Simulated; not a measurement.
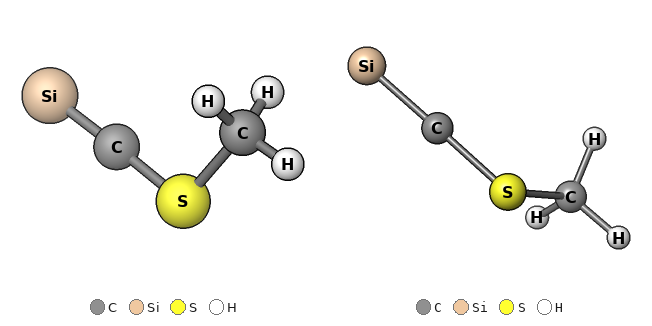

The same structure drawn twice, from different directions.

State: charge −1, singlet. The geometry was computed by an optimisation with PBE-D4/def2-SVPD. No frequency run is at hand to confirm it as a minimum.

Description:

It has 7 atoms: 2 carbon, 3 hydrogen, 1 sulfur and 1 silicon (C2H3SSi(-)). The point group is Cs. Coordination: 1 C linear; 1 S bent; 1 C tetrahedral.

The calculation behind this (7 atoms in its input) needed 21 s on 2 threads of Arm Neoverse V2. The host was shared with other jobs. The program was a development build.
